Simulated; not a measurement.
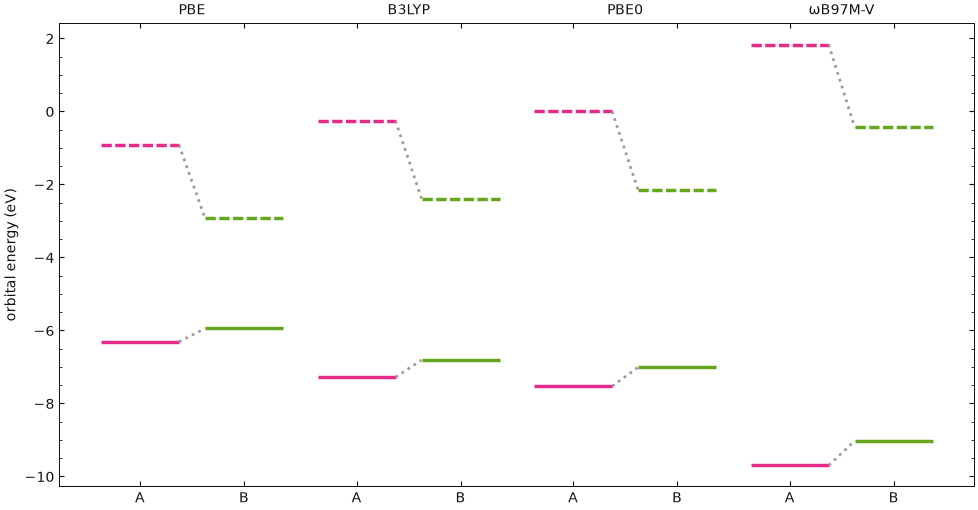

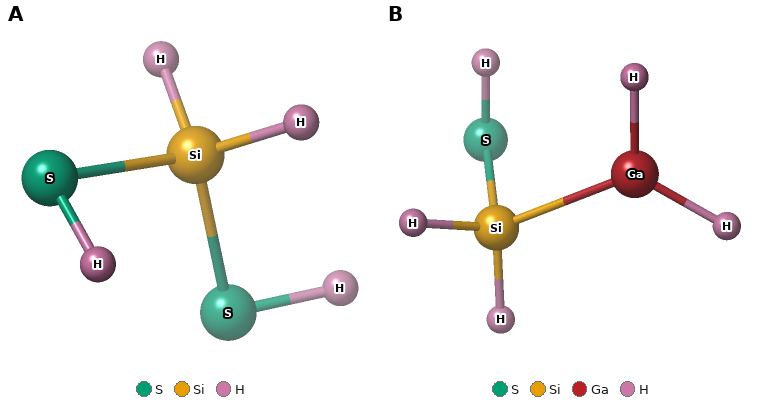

One change: A, SiH₄S₂ (SMILES S[SiH2]S), becomes B, GaSiH₅S (SMILES S[SiH2][GaH2]). SH on Si is replaced by GaH₂. HOMO (solid) and LUMO (dashed) computed in def2-TZVPP at PBE0-D4/def2-TZVP geometries, both minima by their frequencies, gas phase. Empty levels above zero depend strongly on the basis.

Question: What does the change do to HOMO and LUMO?

Answer: PBE: the HOMO rises by 0.36 eV, the LUMO falls by 2.00 eV, and the separation goes from 5.39 to 3.02 eV. B3LYP: the HOMO rises by 0.47 eV, the LUMO falls by 2.13 eV, and the separation goes from 7.02 to 4.42 eV. PBE0: the HOMO rises by 0.52 eV, the LUMO falls by 2.15 eV, and the separation goes from 7.53 to 4.86 eV. ωB97M-V: the HOMO rises by 0.67 eV, the LUMO falls by 2.27 eV, and the separation goes from 11.53 to 8.59 eV.

Question: Do the functionals agree on the effect?

Answer: They agree on the direction for both levels; the HOMO shift lies between 0.36 and 0.67 eV and the LUMO shift between −2.27 and −2.00 eV, while the separations themselves differ by up to 6.1 eV between functionals.
